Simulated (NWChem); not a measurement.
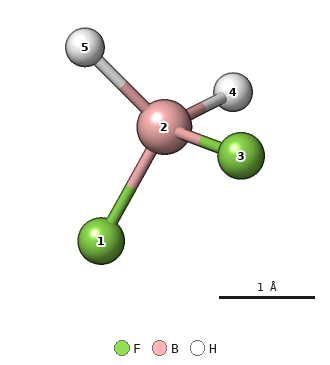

Figure 1. The input geometry (ball-and-stick view, seen at a tilt; atoms are numbered from 1 in the order of the input). Bond lengths as drawn: B–F 1.42 to 1.43 Å and B–H 1.22 to 1.23 Å.

Run report: BH2F2 (charge −1), NMR shielding calculation (part 1 of 4)

The run: NMR shielding calculation of BH2F2, charge −1, SMILES F[BH2-]F. Method and program: CAM-QTP-01/6-31G**, RKS (NWChem 7.3.0).

The geometry comes from this level: GFN2-xTB.

Input file:
```
start bf2h2
title "BF2H2 CAM-QTP-01"
memory 2200 mb
charge -1

geometry units angstrom noautosym nocenter
  zmatrix
    F
    B 1 r2
    F 2 r3 1 a3
    H 2 r4 3 a4 1 d4
    H 2 r5 4 a5 1 d5
  variables
    r2 1.425008
    r3 1.424923
    a3 107.42003
    r4 1.225472
    a4 109.02024
    d4 -117.97896
    r5 1.22496
    a5 113.00632
    d5 -121.49617
  end
end

basis "ao basis" cartesian
  * library 6-31G**
end

dft
  xc xcamb88 1.00 lyp 0.80 vwn_5 0.2 hfexch 1.00
  cam 0.31 cam_alpha 0.23 cam_beta 0.77
  grid coarse
  convergence energy 1e-06
  direct
  mulliken
  print medium
end

property
  shielding
end

task dft property
```

Hardware: 1 thread of Intel Xeon @ 2.60GHz (Ice Lake), 24 GiB of memory available, shared host.

Run as:
```bash
nwchem bf2h2.nw > bf2h2.out
```

What the program printed:
```
Northwest Computational Chemistry Package (NWChem) 7.3.0
             --------------------------------------------------------

           Job information
           ---------------

    nwchem branch   = 7.3.0
    use scalapack   = T
    input           = bf2h2.nw
    prefix          = bf2h2.
    data base       = ./bf2h2.db
    status          = startup
    nproc           =        1

           Memory information
           ------------------

    heap     =     72089596 doubles =      550.0 Mbytes
    stack    =     72089601 doubles =      550.0 Mbytes
    global   =    144179200 doubles =     1100.0 Mbytes (distinct from heap & stack)
    total    =    288358397 doubles =     2200.0 Mbytes
    verify   = yes
    hardfail = no

           Directory information
           ---------------------

  0 permanent = .
  0 scratch   = .

                                NWChem Input Module
                                -------------------

                                 BF2H2 CAM-QTP-01
                                 ----------------

 Scaling coordinates for geometry "geometry" by  1.889725989
 (inverse scale =  0.529177249)

                             Geometry "geometry" -> ""
                             -------------------------

 Output coordinates in angstroms (scale by  1.889725989 to convert to a.u.)

  No.       Tag          Charge          X              Y              Z
 ---- ---------------- ---------- -------------- -------------- --------------
    1 F                    9.0000     0.00000000     0.00000000     0.00000000
    2 B                    5.0000     0.00000000     0.00000000     1.42500800
    3 F                    9.0000     1.35956994     0.00000000     1.85159342
    4 H                    1.0000    -0.54378781     1.02315231     1.82405160
    5 H                    1.0000    -0.54649652    -1.02030000     1.82607714

      Atomic Mass
      -----------

      F                 18.998400
      B                 11.009310
      H                  1.007825

 Effective nuclear repulsion energy (a.u.)      65.4733601437

            Nuclear Dipole moment (a.u.)
            ----------------------------
        X                 Y               Z
 ---------------- ---------------- ----------------
    21.0625932916     0.0053900774    51.8531542599

                                Z-matrix (user)
                                --------

 Units are Angstrom for bonds and degrees for angles

      Type          Name      I     J     K     L     M      Value
      ----------- --------  ----- ----- ----- ----- ----- ----------
    1 Stretch      r2          2     1                       1.42501
    2 Stretch      r3          3     2                       1.42492
    3 Bend         a3          3     2     1               107.42003
    4 Stretch      r4          4     2                       1.22547
    5 Bend         a4          4     2     3               109.02024
    6 Torsion      d4          4     2     3     1        -117.97896
    7 Stretch      r5          5     2                       1.22496
    8 Bend         a5          5     2     4               113.00632
    9 Torsion      d5          5     2     4     1        -121.49617

            XYZ format geometry
            -------------------
     5
 geometry
 F                     0.00000000     0.00000000     0.00000000
 B                     0.00000000     0.00000000     1.42500800
 F                     1.35956994     0.00000000     1.85159342
 H                    -0.54378781     1.02315231     1.82405160
 H                    -0.54649652    -1.02030000     1.82607714

 ==============================================================================
                                internuclear distances
 ------------------------------------------------------------------------------
       center one      |      center two      | atomic units |  angstroms
 ------------------------------------------------------------------------------
    2 B                |   1 F                |     2.69287  |     1.42501
    3 F                |   2 B                |     2.69271  |     1.42492
    4 H                |   2 B                |     2.31581  |     1.22547
    5 H                |   2 B                |     2.31484  |     1.22496
 ------------------------------------------------------------------------------
                         number of included internuclear distances:          4
 ==============================================================================

 ==============================================================================
                                 internuclear angles
 ------------------------------------------------------------------------------
        center 1       |       center 2       |       center 3       |  degrees
 ------------------------------------------------------------------------------
    1 F                |   2 B                |   3 F                |   107.42
    1 F                |   2 B                |   4 H                |   109.00
    1 F                |   2 B                |   5 H                |   109.11
    3 F                |   2 B                |   4 H                |   109.02
    3 F                |   2 B                |   5 H                |   109.13
    4 H                |   2 B                |   5 H                |   113.01
 ------------------------------------------------------------------------------
                            number of included internuclear angles:          6
 ==============================================================================

 Summary of "ao basis" -> "" (cartesian)
 ------------------------------------------------------------------------------
       Tag                 Description            Shells   Functions and Types
 ---------------- ------------------------------  ------  ---------------------
 *                          6-31G**                   on all atoms

                              NWChem Property Module
                              ----------------------

                                 BF2H2 CAM-QTP-01

  itol2e modified to match energy
  convergence criterion.

                                 NWChem DFT Module
                                 -----------------

                                 BF2H2 CAM-QTP-01

                      Basis "ao basis" -> "ao basis" (cartesian)
                      -----
  [basis functions not shown]

 Summary of "ao basis" -> "ao basis" (cartesian)
 ------------------------------------------------------------------------------
       Tag                 Description            Shells   Functions and Types
 ---------------- ------------------------------  ------  ---------------------
 F                          6-31G**                  6       15   3s2p1d
 B                          6-31G**                  6       15   3s2p1d
 H                          6-31G**                  3        5   2s1p

 Summary of "ao basis" -> "ao basis" (cartesian)
 ------------------------------------------------------------------------------
       Tag                 Description            Shells   Functions and Types
 ---------------- ------------------------------  ------  ---------------------
 F                          6-31G**                  6       15   3s2p1d
 B                          6-31G**                  6       15   3s2p1d
 H                          6-31G**                  3        5   2s1p

  int_init: cando_txs set to always be  F
  Caching 1-el integrals
  itol2e modified to match energy
  convergence criterion.

            General Information
            -------------------
          SCF calculation type: DFT
          Wavefunction type:  closed shell.
          No. of atoms     :     5
          No. of electrons :    26
           Alpha electrons :    13
            Beta electrons :    13
          Charge           :    -1
          Spin multiplicity:     1
          Use of symmetry is: off; symmetry adaption is: off
          Maximum number of iterations:  50
          This is a Direct SCF calculation.
          AO basis - number of functions:    55
                     number of shells:    24
          Convergence on energy requested:  1.00D-07
          Convergence on density requested:  1.00D-05
          Convergence on gradient requested:  5.00D-04

              XC Information
              --------------
                     Hartree-Fock (Exact) Exchange  1.000
                   CAM-Becke88 Exchange Functional  1.000
                      VWN V Correlation Functional  0.200 local
              Lee-Yang-Parr Correlation Functional  0.800

           Range-Separation Parameters
           ---------------------------
           Alpha           :  0.23
           Beta            :  0.77
           Gamma           :  0.31
           Short-Range HF  :     F

             Grid Information
             ----------------
          Grid used for XC integration:  fine
          Radial quadrature: Mura-Knowles
          Angular quadrature: Lebedev.
          Tag              B.-S. Rad. Rad. Pts. Rad. Cut. Ang. Pts.
          ---              ---------- --------- --------- ---------
          F                   0.50       70           7.0       590
          B                   0.85       70           6.0       590
          H                   0.35       60           7.0       590
          Grid pruning is: on
          Number of quadrature shells:   330
          Spatial weights used:  Erf1

          Convergence Information
          -----------------------
          Convergence aids based upon iterative change in
          total energy or number of iterations.
          Levelshifting, if invoked, occurs when the
          HOMO/LUMO gap drops below (HL_TOL):  1.00D-02
          DIIS, if invoked, will attempt to extrapolate
          using up to (NFOCK): 10 stored Fock matrices.

                    Damping( 0%)  Levelshifting(0.5)       DIIS
                  --------------- ------------------- ---------------
          dE  on:    start            ASAP                start
          dE off:    2 iters         50 iters            50 iters

      Screening Tolerance Information
      -------------------------------
          Density screening/tol_rho:  1.00D-11
          AO Gaussian exp screening on grid/accAOfunc:  16
          CD Gaussian exp screening on grid/accCDfunc:  20
          XC Gaussian exp screening on grid/accXCfunc:  20
          Schwarz screening/accCoul:  1.00D-08

      Superposition of Atomic Density Guess
      -------------------------------------

 Sum of atomic energies:        -224.26721762

 Renormalizing density from      25.00 to     26

      Non-variational initial energy
      ------------------------------

 Total energy =    -230.041064
 1-e energy   =    -459.603338
 2-e energy   =     164.088914
 HOMO         =      -0.007675
 LUMO         =       0.521228

   Time after variat. SCF:      0.1

     ---------------------------------------------
      Total Density - Mulliken Population Analysis
     ---------------------------------------------

    Atom       Charge   Shell Charges
 -----------   ------   -------------------------------------------------------
    1 F    9     9.47   1.99  0.93  3.14  0.84  2.45  0.12
    2 B    5     4.25   1.99  0.45  0.93  0.38  0.36  0.13
    3 F    9     9.47   1.99  0.93  3.14  0.84  2.45  0.12
    4 H    1     1.41   0.53  0.87  0.00
    5 H    1     1.40   0.53  0.87  0.00
   Time prior to 1st pass:      0.1

 Grid_pts file          = ./bf2h2.gridpts.0
 Record size in doubles =  12289        No. of grid_pts per rec  =   3070
 Max. records in memory =     71        Max. recs in file   = *********

           Memory utilization after 1st SCF pass:
           Heap Space remaining (MW):       37.66            37661900
          Stack Space remaining (MW):       72.09            72089148

   convergence    iter        energy       DeltaE   RMS-Dens  Diis-err    time
 ---------------- ----- ----------------- --------- --------- ---------  ------
 d= 0,ls=0.0,diis     1   -225.5932419418 -2.91D+02  1.48D-02  9.31D-01     1.1
 d= 0,ls=0.0,diis     2   -225.6562197433 -6.30D-02  5.73D-03  3.46D-01     2.0
 d= 0,ls=0.0,diis     3   -225.6814823556 -2.53D-02  1.10D-03  1.56D-02     2.9
 d= 0,ls=0.0,diis     4   -225.6827281766 -1.25D-03  3.90D-04  6.01D-04     3.9
 d= 0,ls=0.0,diis     5   -225.6828156052 -8.74D-05  9.34D-05  6.01D-06     4.9
  Resetting Diis
 d= 0,ls=0.0,diis     6   -225.6828175203 -1.92D-06  1.39D-05  6.06D-08     5.9
 d= 0,ls=0.0,diis     7   -225.6828175426 -2.22D-08  1.56D-06  1.10D-09     6.8

         Total DFT energy =     -225.682817542559
      One electron energy =     -451.113864060477
           Coulomb energy =      185.904368352352
    Exchange-Corr. energy =      -25.946681978163
 Nuclear repulsion energy =       65.473360143730

 Numeric. integr. density =       26.000000347773

     Total iterative time =      6.7s

                       DFT Final Molecular Orbital Analysis
                       ------------------------------------

 Vector    1  Occ=2.000000D+00  E=-2.458459D+01
              MO Center=  1.4D+00, -2.4D-08,  1.9D+00, r^2= 1.3D-02
   Bfn.  Coefficient  Atom+Function         Bfn.  Coefficient  Atom+Function
  ----- ------------  ---------------      ----- ------------  ---------------
    31      0.992931  3 F  s

 Vector    2  Occ=2.000000D+00  E=-2.458455D+01
              MO Center=  2.7D-04, -2.4D-08,  4.0D-04, r^2= 1.3D-02
   Bfn.  Coefficient  Atom+Function         Bfn.  Coefficient  Atom+Function
  ----- ------------  ---------------      ----- ------------  ---------------
     1      0.992932  1 F  s

 Vector    3  Occ=2.000000D+00  E=-6.675477D+00
              MO Center=  1.6D-04, -3.2D-07,  1.4D+00, r^2= 4.1D-02
   Bfn.  Coefficient  Atom+Function         Bfn.  Coefficient  Atom+Function
  ----- ------------  ---------------      ----- ------------  ---------------
    16      0.992750  2 B  s                 17      0.054968  2 B  s

 Vector    4  Occ=2.000000D+00  E=-1.043185D+00
              MO Center=  6.3D-01, -1.6D-05,  9.6D-01, r^2= 1.5D+00
   Bfn.  Coefficient  Atom+Function         Bfn.  Coefficient  Atom+Function
  ----- ------------  ---------------      ----- ------------  ---------------
     2      0.350053  1 F  s                 32      0.350741  3 F  s
     6      0.333761  1 F  s                 36      0.334401  3 F  s
     1     -0.158841  1 F  s                 31     -0.159150  3 F  s
    17      0.082687  2 B  s                 16     -0.067389  2 B  s
    18      0.052028  2 B  px                 5      0.049513  1 F  pz

 Vector    5  Occ=2.000000D+00  E=-1.012733D+00
              MO Center=  6.3D-01, -1.8D-05,  9.6D-01, r^2= 1.6D+00
   Bfn.  Coefficient  Atom+Function         Bfn.  Coefficient  Atom+Function
  ----- ------------  ---------------      ----- ------------  ---------------
     2      0.364245  1 F  s                 32     -0.363590  3 F  s
     6      0.353160  1 F  s                 36     -0.352515  3 F  s
     1     -0.165194  1 F  s                 31      0.164894  3 F  s
    20     -0.077687  2 B  pz                18     -0.056980  2 B  px
     5      0.037955  1 F  pz                33      0.037805  3 F  px
```

The NWChem run behind this (5 atoms in its input) took 24 s on one thread of Intel Xeon at 2.6 GHz (Ice Lake). The machine was shared with other jobs.
